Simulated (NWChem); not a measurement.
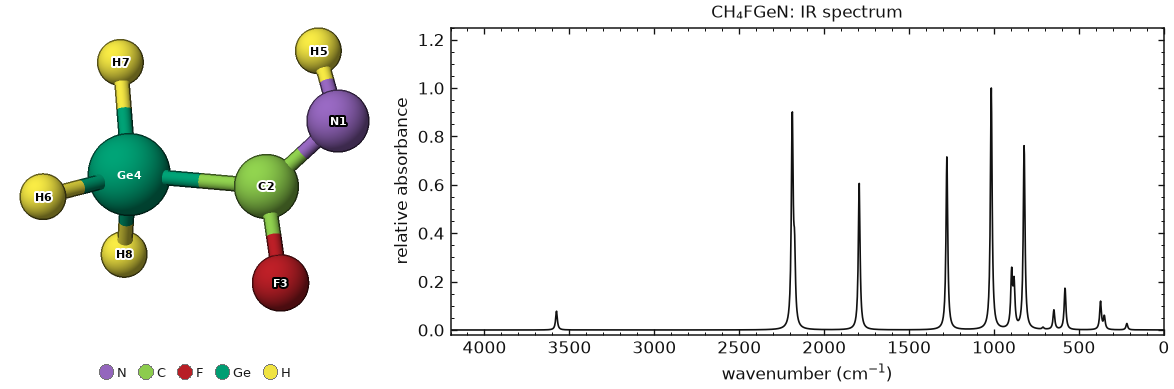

Infrared spectrum of CH₄FGeN, SMILES N(=[C](\F)[GeH3])/[H], singlet. Unscaled harmonic wavenumbers and double-harmonic intensities, PBE0/def2-SVP (dispersion D3(BJ)) with NWChem 7.3.0, at a geometry relaxed at this level, isolated molecule. Lorentzian lines of 12 cm⁻¹ full width. Close modes add up in the curve.

Which is the highest mode?

3576.0 cm⁻¹ (16.0 km/mol).

Which lines are the most intense?

1016.2 cm⁻¹ (204.9 km/mol), 822.7 cm⁻¹ (156.4 km/mol) and 1277.6 cm⁻¹ (146.7 km/mol).

List the modes.

```
  cm⁻¹  km/mol
  96.8     0.0
 217.9     5.4
 350.6    10.9
 372.8    23.7
 581.8    35.6
 647.5    16.5
 711.5     1.6
 822.7   156.4
 881.1    19.6
 883.5    18.1
 896.3    45.7
1016.2   204.9
1277.6   146.7
1793.8   124.6
2174.4    53.7
2186.9    94.7
2189.1    90.8
3576.0    16.0
```

Note: double-zeta basis.

The NWChem run behind this (8 atoms in its input) took 5.3 min of wall time on one thread of Intel Xeon at 2.6 GHz (Ice Lake). Launch command: `nwchem ch4fgen.nw > ch4fgen.out`. The host was shared, so the time is rough.
